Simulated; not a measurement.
**C4H5N: geometry relaxation (part 1 of 2)**

C4H5N, computed with RKS PBE0-D4/cc-pVDZ.

It belongs to a series of runs on one base structure; here: end point A relaxed. Figures and captions count atoms from 1; the log counts them from 0 in places.

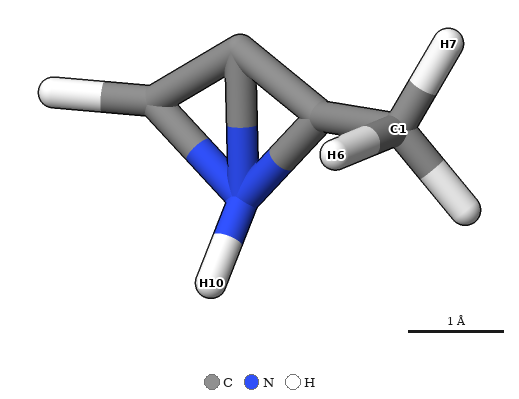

Figure 1. The structure as given in the input (stick view, seen at a tilt; atoms are numbered from 1 in the order of the input). Bond lengths as drawn: C–C 1.20 to 1.48 Å, C–H 1.07 to 1.16 Å, C–N 1.44 to 1.61 Å and H–N 1.01 Å.

### Key numbers

| quantity | value |
| --- | --- |
| outcome | converged |
| total energy | −5706.8589 eV |
| mean-field energy | −5706.7077 eV |
| largest force (length of the vector) at the end | 0.019 eV/Å |
| hardware | 2 threads of Arm Neoverse N1, 16 GiB of memory available, shared host |
| wall time | 59 s (CPU time 1.9 min) |
| peak memory | 0.2 GiB |

### Input file
```yaml
crystal:
  periodic: [false, false, false]
  atoms:
    - { symbol: C, position_ang: [-1.5179, -0.2938, -0.3362] }
    - { symbol: C, position_ang: [-0.082, -0.4534, -0.0213] }
    - { symbol: C, position_ang: [0.6507, -0.4767, 0.9269] }
    - { symbol: C, position_ang: [1.8769, 0.0131, 0.8035] }
    - { symbol: "N", position_ang: [1.1486, 0.1385, -0.474] }
    - { symbol: H, position_ang: [-1.891, 0.7731, -0.068] }
    - { symbol: H, position_ang: [-2.1533, -0.9736, 0.1958] }
    - { symbol: H, position_ang: [-1.7006, -0.3638, -1.4266] }
    - { symbol: H, position_ang: [2.5672, 0.5797, 1.3849] }
    - { symbol: H, position_ang: [1.1845, 1.0058, -0.982] }
basis:
  gaussian: { orbitals: cc-pVDZ }
hamiltonian:
  xc: pbe0
  dispersion: d4
relax:
  f_tol: 0.02
  max_steps: 50
```

Launched with:
```bash
dft run input.yaml --threads 2 --pin off --max-ram 3072MiB --backend cpu --events-out ev --progress --plain --runs-dir out
```

### The program's output
```
The last accepted step is kept in [file] (removed where the run ends without a failure and the disk answers)
Engine: dft, aarch64-unknown-linux-gnu
Functional definition: PBE0
  parameter a = 0.25
  parameter kappa = 0.804
  parameter beta = 0.06672455060314922
  exchange = (1 - a)*pbe_x(kappa = kappa, mu = beta*pi^2/3) + a*exact_x
  correlation = pbe_c(beta = beta)
1025 factors; integrals over basis functions are off by at most 2.9e-4 eV
mean field evaluation 1: about -5698.5902 eV, gradient 4.6e1 eV
mean field evaluation 2: about -5698.3029 eV, gradient 4.9e1 eV
mean field evaluation 4: about -5704.0541 eV, gradient 3.8e0 eV
mean field evaluation 8: about -5704.1728 eV, gradient 3.0e-1 eV
mean field evaluation 16: about -5704.1730 eV, gradient 2.7e-4 eV
mean field -5704.17299276 eV, -209.6244910566 hartree, gradient 2.3e-5 eV, S^2 0.000000; 0 other end points of the search recorded, 0 dependent functions left out
the calculation of the forces begins
reference -5704.17301653 eV, -209.6244919303 hartree; 18, 18 occupied and 77, 77 virtual orbitals, 1025 factors
relax step   1: F+E_penalty+E_count = -5704.32588339 eV  Δ(F+E_penalty+E_count) = +0.000e0 eV  max|allowed force component| = 1.066e1 eV/Å  Δτ_max = 0.0000 Å  (32 SCF iters, accepted)
these checks for a lower state are left out or cut short: starts, cluster_reference, orbital_swaps, neighbouring_geometries, increment
1025 factors; integrals over basis functions are off by at most 3.8e-4 eV
mean field -5706.08064943 eV, -209.6945961462 hartree, gradient 1.7e-5 eV, S^2 0.000000; 0 other end points of the search recorded, 0 dependent functions left out
[... from here on the field's lines of each further geometry are left out, up to the last ...]
relax step   2: F+E_penalty+E_count = -5706.23231597 eV  Δ(F+E_penalty+E_count) = -1.906e0 eV  max|allowed force component| = 3.100e0 eV/Å  Δτ_max = 0.1922 Å  (41 SCF iters, accepted)
relax step   3: F+E_penalty+E_count = -5706.67755398 eV  Δ(F+E_penalty+E_count) = -4.452e-1 eV  max|allowed force component| = 9.148e-1 eV/Å  Δτ_max = 0.1947 Å  (39 SCF iters, accepted)
relax step   4: F+E_penalty+E_count = -5706.75895087 eV  Δ(F+E_penalty+E_count) = -8.140e-2 eV  max|allowed force component| = 9.077e-1 eV/Å  Δτ_max = 0.1123 Å  (35 SCF iters, accepted)
relax step   5: F+E_penalty+E_count = -5706.80139823 eV  Δ(F+E_penalty+E_count) = -4.245e-2 eV  max|allowed force component| = 3.115e-1 eV/Å  Δτ_max = 0.0729 Å  (34 SCF iters, accepted)
relax step   6: F+E_penalty+E_count = -5706.81316946 eV  Δ(F+E_penalty+E_count) = -1.177e-2 eV  max|allowed force component| = 6.362e-1 eV/Å  Δτ_max = 0.1299 Å  (31 SCF iters, accepted)
relax step   7: F+E_penalty+E_count = -5706.83312251 eV  Δ(F+E_penalty+E_count) = -1.995e-2 eV  max|allowed force component| = 3.925e-1 eV/Å  Δτ_max = 0.0253 Å  (33 SCF iters, accepted)
relax step   8: F+E_penalty+E_count = -5706.84164809 eV  Δ(F+E_penalty+E_count) = -8.526e-3 eV  max|allowed force component| = 3.020e-1 eV/Å  Δτ_max = 0.1254 Å  (33 SCF iters, accepted)
relax step   9: F+E_penalty+E_count = -5706.85222573 eV  Δ(F+E_penalty+E_count) = -1.058e-2 eV  max|allowed force component| = 2.299e-1 eV/Å  Δτ_max = 0.0487 Å  (35 SCF iters, accepted)
relax step  10: F+E_penalty+E_count = -5706.85246209 eV  Δ(F+E_penalty+E_count) = -2.364e-4 eV  max|allowed force component| = 1.342e-1 eV/Å  Δτ_max = 0.0698 Å  (35 SCF iters, accepted)
relax step  11: F+E_penalty+E_count = -5706.85287496 eV  Δ(F+E_penalty+E_count) = -4.129e-4 eV  max|allowed force component| = 3.950e-1 eV/Å  Δτ_max = 0.1057 Å  (32 SCF iters, accepted)
relax step  12: F+E_penalty+E_count = -5706.85767883 eV  Δ(F+E_penalty+E_count) = -4.804e-3 eV  max|allowed force component| = 7.050e-2 eV/Å  Δτ_max = 0.0281 Å  (35 SCF iters, accepted)
relax step  13: F+E_penalty+E_count = -5706.85761262 eV  Δ(F+E_penalty+E_count) = +6.621e-5 eV  max|allowed force component| = 1.055e-1 eV/Å  Δτ_max = 0.0228 Å  (34 SCF iters, rejected (line search))
relax step  14: F+E_penalty+E_count = -5706.85825389 eV  Δ(F+E_penalty+E_count) = -5.751e-4 eV  max|allowed force component| = 1.966e-2 eV/Å  Δτ_max = 0.0109 Å  (27 SCF iters, accepted)
relax step  15: F+E_penalty+E_count = -5706.85877016 eV  Δ(F+E_penalty+E_count) = -5.163e-4 eV  max|allowed force component| = 3.035e-2 eV/Å  Δτ_max = 0.0421 Å  (34 SCF iters, accepted)
the calculation of the forces begins
reference -5706.70765935 eV, -209.7176383357 hartree; 18, 18 occupied and 77, 77 virtual orbitals, 1025 factors
relax step  16: F+E_penalty+E_count = -5706.85889123 eV  Δ(F+E_penalty+E_count) = -1.211e-4 eV  max|allowed force component| = 1.646e-2 eV/Å  Δτ_max = 0.0053 Å  (27 SCF iters, accepted)
1025 factors; integrals over basis functions are off by at most 4.2e-4 eV
mean field evaluation 128: about -5706.7076 eV, gradient 1.7e-5 eV
```

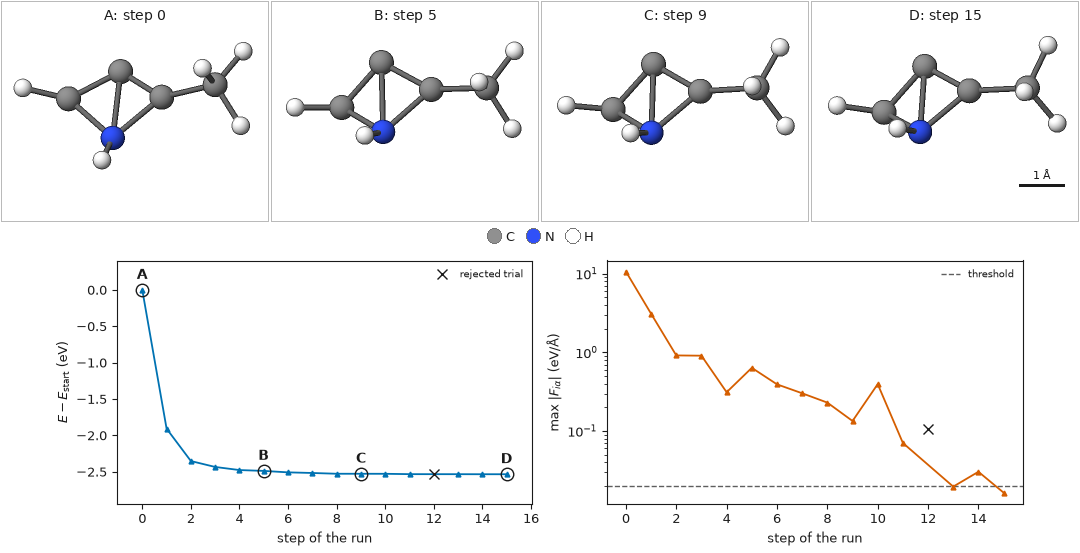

Figure 2. Frames of the relaxation (ball-and-stick view, seen at a tilt) above the curves, on which the letters mark them (the first geometry is step 0 here and step 1 in the log).

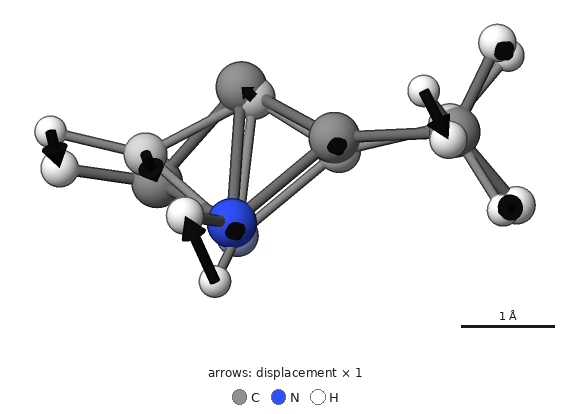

Figure 3. Start (faint) and end (solid) with the displacements as black arrows, at true length (ball-and-stick view, seen at a tilt). The two geometries are laid on each other by the best rigid fit. The atom that moves furthest after the best rigid fit is H10 (0.83 Å). By element the largest moves are H 0.83 Å, C 0.48 Å, N 0.26 Å. Among the contacts that change: C2–C3 1.199 → 1.343 Å, C3–C4 1.326 → 1.441 Å, C3–N5 1.609 → 1.678 Å, C1–H6 1.162 → 1.103 Å. Among the angles that change: C3–N5–H10 141.3° → 111.7°, N5–C4–H9 138.3° → 110.8°, C3–C4–H9 138.1° → 116.0°. Over 15 geometry steps the energy falls by 2.533 eV. Largest force component: 11 eV/Å at the start, 0.016 eV/Å at the end. The line search rejected the trial step at point 12 (counted from 0) and went back. (Atoms are counted from 1 in the order of the input.)

```
mean field -5706.70763612 eV, -209.7176374820 hartree, gradient 1.7e-5 eV, S^2 0.000000; 1 other end points of the search recorded, 0 dependent functions left out
the calculation of the forces begins
reference -5706.70765935 eV, -209.7176383357 hartree; 18, 18 occupied and 77, 77 virtual orbitals, 1025 factors
Total energy: -5706.85891446 eV, -209.7231968585 hartree
Atom 0 at    -1.544165    -0.284344    -0.438557 Å, force    -0.010707     0.004305    -0.008493 eV/Å
Atom 1 at    -0.181391    -0.258233     0.093704 Å, force     0.006172     0.003469    -0.001583 eV/Å
Atom 2 at     0.713106    -0.429212     1.081120 Å, force     0.001690    -0.004537    -0.007757 eV/Å
Atom 3 at     2.045498    -0.331919     0.540457 Å, force    -0.008352     0.016463     0.005250 eV/Å
Atom 4 at     1.047098     0.370802    -0.356128 Å, force    -0.001883    -0.001130     0.007268 eV/Å
Atom 5 at    -1.935816     0.722265    -0.664135 Å, force     0.002174    -0.008848     0.001978 eV/Å
Atom 6 at    -2.202782    -0.745771     0.309995 Å, force     0.004565     0.001637    -0.000622 eV/Å
Atom 7 at    -1.607004    -0.887159    -1.360059 Å, force    -0.000973     0.002247     0.006333 eV/Å
Atom 8 at     2.714963     0.397582     1.030250 Å, force     0.003909    -0.005767    -0.001989 eV/Å
Atom 9 at     1.033593     1.394888    -0.233648 Å, force     0.003406    -0.007838    -0.000385 eV/Å
Dipole moment:    -0.507748     0.484274    -0.158485 e Å
```

### Trajectory as extended XYZ (Å, eV, eV/Å), 16 frames, from step=1 to step=16
```
10
Properties=species:S:1:pos:R:3:forces:R:3 step=1 energy=-5704.32588
C    -1.5179   -0.2938   -0.3362    0.4256   2.6242  -1.3342
C    -0.0820   -0.4534   -0.0213   -9.4341  -2.3234  -8.3428
C     0.6507   -0.4767    0.9269    4.3045   1.5668  10.6571
C     1.8769    0.0131    0.8035    2.6237  -1.4945   0.2570
N     1.1486    0.1385   -0.4740    2.6736  -0.5585  -2.3714
H    -1.8910    0.7731   -0.0680    0.4441  -1.2632  -0.2026
H    -2.1533   -0.9736    0.1958   -0.2754  -0.8053   0.4119
H    -1.7006   -0.3638   -1.4266   -0.1164  -0.3150   0.2570
H     2.5672    0.5797    1.3849    0.4922   0.5917  -0.3495
H     1.1845    1.0058   -0.9820   -1.1379   1.9771   1.0175
10
Properties=species:S:1:pos:R:3:forces:R:3 step=2 energy=-5706.23232
C    -1.5365   -0.2864   -0.3966   -0.0042   1.2638  -0.3002
C    -0.1316   -0.4866   -0.0076   -1.0985  -1.0940  -1.8105
C     0.6241   -0.3350    1.0541    1.0360   1.5404   3.0998
C     1.9516   -0.0746    0.8034   -0.3287  -1.3869  -0.4653
N     1.1317    0.1455   -0.4363    1.0239  -0.1703  -1.1103
H    -1.8878    0.7545   -0.1397    0.0875  -0.5402  -0.2497
H    -2.1685   -0.9687    0.1734   -0.0959  -0.3032   0.0404
H    -1.7158   -0.4324   -1.4742    0.0391  -0.1717   0.1301
H     2.7131    0.5374    1.2713   -0.0937   0.4022  -0.4352
H     1.1027    1.0953   -0.8448   -0.5655   0.4599   1.1009
10
Properties=species:S:1:pos:R:3:forces:R:3 step=3 energy=-5706.67755
C    -1.5217   -0.2740   -0.4214   -0.1410   0.0278   0.0741
C    -0.1345   -0.5260    0.0230    0.1742   0.6291  -0.0582
C     0.5941   -0.1711    1.1387    0.7922  -0.5448   0.0046
C     1.9660   -0.1842    0.7838   -0.4561   0.3497  -0.0958
N     1.1231    0.1330   -0.4235   -0.2040   0.3837   0.3785
H    -1.8835    0.7455   -0.1991    0.0068   0.0827  -0.1072
H    -2.1657   -0.9667    0.1457   -0.0127   0.0317  -0.1257
H    -1.6803   -0.4740   -1.4896    0.1157  -0.0866  -0.0164
H     2.7532    0.5106    1.1189   -0.3804   0.0414  -0.3241
H     1.0324    1.1558   -0.6736    0.1052  -0.9148   0.2701
```
